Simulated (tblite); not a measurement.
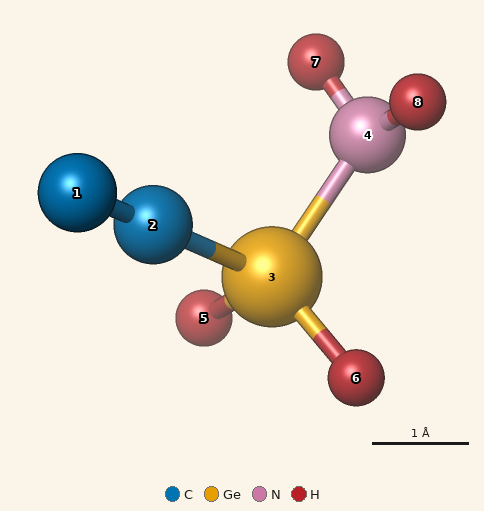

Fig. 1: The input geometry (ball-and-stick view, seen at a tilt; atoms are numbered from 1 in the order of the input). Sticks mark near contacts. Bond lengths as drawn: C–C 1.21 Å, C–Ge 1.91 Å, Ge–H 1.48 Å, Ge–N 1.84 Å and H–N 1.01 Å.

**Run report: C₂H₄GeN, frequency calculation**

The run: frequency calculation of C₂H₄GeN, multiplicity 2. Method and program: GFN1-xTB, R-SCC (tblite 0.8.0).

The geometry was optimised with GFN1-xTB.

Input (script.py)
```python
import json
import numpy as np
from tblite.interface import Calculator
from ase.data import atomic_masses

symbols = ["C", "C", "Ge", "N", "H", "H", "H", "H"]
numbers = np.array([6, 6, 32, 7, 1, 1, 1, 1])
positions = np.array([  # bohr
    [3.878884, -1.225920, 3.376937],
    [2.343474, -0.224879, 2.016347],
    [-0.067875, 1.387681, -0.123087],
    [-1.899271, -1.181638, -1.572131],
    [1.237812, 2.836581, -2.129054],
    [-1.778816, 3.000613, 1.393172],
    [-0.850108, -2.353711, -2.651371],
    [-2.864097, -2.238726, -0.310816],
])

calculator = Calculator("GFN1-xTB", numbers, positions, charge=0, uhf=1)
calculator.set("verbosity", 0)
calculator.set("accuracy", 0.1)
wfn = calculator.singlepoint()
h = 0.02  # bohr
n = positions.size
H, D = np.zeros((n, n)), np.zeros((n, 3))
for a in range(n):
    g, d = [], []
    for sign in (1, -1):
        x = positions.ravel().copy()
        x[a] += sign * h
        calculator.update(x.reshape(-1, 3))
        y = calculator.singlepoint()
        g.append(y.get('gradient').ravel())
        d.append(y.get('dipole'))
    H[a], D[a] = (g[0] - g[1]) / (2 * h), (d[0] - d[1]) / (2 * h)
mass = np.repeat(atomic_masses[numbers], 3)
H = (H + H.T) / 2 / np.sqrt(np.outer(mass, mass))
# project out translations and rotations
com = positions - atomic_masses[numbers] @ positions / atomic_masses[numbers].sum()
T = [np.tile(v, len(numbers)) for v in np.eye(3)] + [np.cross(com, v).ravel() for v in np.eye(3)]
U, sv, _ = np.linalg.svd((np.array(T) * np.sqrt(mass)).T)
Q = U[:, (sv > 1e-3 * sv.max()).sum():]
w, V = np.linalg.eigh(Q.T @ H @ Q)
freq = np.sign(w) * np.sqrt(np.abs(w)) * 5140.487
inten = (((Q @ V).T / np.sqrt(mass)) @ D) ** 2
inten = inten.sum(axis=1) * 974.88
print(f"E = {wfn.get('energy'):.8f} Eh, max gradient {np.abs(wfn.get('gradient')).max():.2e} Eh/bohr")
print("mode   frequency/cm^-1   IR/(km/mol)")
for i, (v, s) in enumerate(zip(freq, inten), 1):
    print(f"{i:4d} {v:14.2f} {s:14.3f}")
zpe = freq[freq > 0].sum() / 2 / 219474.63
print(f"imaginary modes: {(freq < -10).sum()}, zero-point energy {zpe:.6f} Eh = {zpe * 627.5095:.4f} kcal/mol")
out = {k: np.asarray(wfn.get(k)).tolist() for k in ("energy", "gradient", "charges", "dipole", "orbital-energies", "orbital-occupations")}
out.update(symbols=symbols, positions=(positions * 0.529177210903).tolist(), frequencies=freq.tolist(), intensities=inten.tolist(), zpe=zpe)
json.dump(out, open("results.json", "w"))
```

Hardware: 1 thread of Intel Xeon @ 2.70GHz, 189 GiB of memory available, shared host.

Command:
```bash
python script.py
```

What the program printed
```
E = -11.07836850 Eh, max gradient 1.34e-05 Eh/bohr
mode   frequency/cm^-1   IR/(km/mol)
   1         114.61          4.726
   2         116.26         67.479
   3         170.04          3.396
   4         219.50          8.224
   5         442.25         42.644
   6         500.99         15.987
   7         559.62        364.889
   8         584.47         83.669
   9         593.49          9.622
  10         708.00        261.260
  11         792.41        126.908
  12         823.49        135.094
  13        1473.49         73.265
  14        2177.58         70.021
  15        2228.89        449.568
  16        2241.48        159.103
  17        3434.24          2.953
  18        3494.12          2.187
imaginary modes: 0, zero-point energy 0.047101 Eh = 29.5563 kcal/mol
```

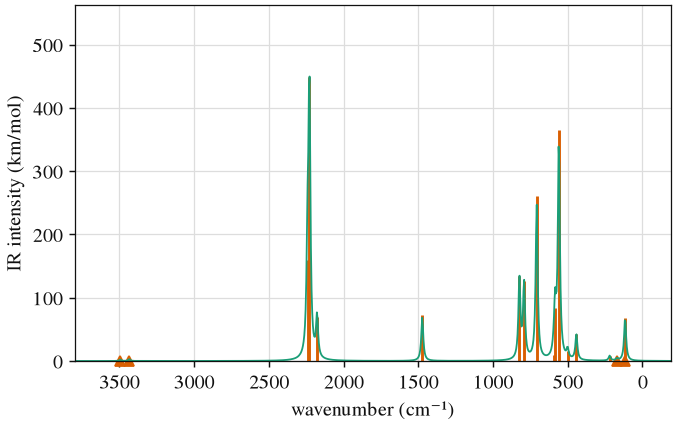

Fig. 2: Harmonic infrared spectrum, unscaled: sticks (degenerate modes added up, dark ones marked on the axis) with a Lorentzian envelope of 16 cm⁻¹ full width, scaled to the tallest stick. 18 modes from 115 to 3494 cm⁻¹, none imaginary. The strongest line is at 2229 cm⁻¹ (450 km/mol).

Summary

```tsv
quantity	value
outcome	converged
total energy	−11.078369 hartree
basis functions	29
largest force	0.001 eV/Å
zero-point energy	0.047101 hartree
dipole moment	2.36 D
wavenumbers, lowest and highest	115 and 3494 cm⁻¹
peak memory	0.068 GiB
```

Notes

Settings chosen away from the usual ones: displacement. These settings are looser than, or depart from, a standard set-up, so the numbers are not reference values for this system. The record of the run, not the program, notes: no spin polarisation.

Time and hardware: the tblite run behind this (8 atoms in its input) took 0.37 s (wall time) on one thread of Intel Xeon at 2.7 GHz. The machine was shared, so the time is rough.
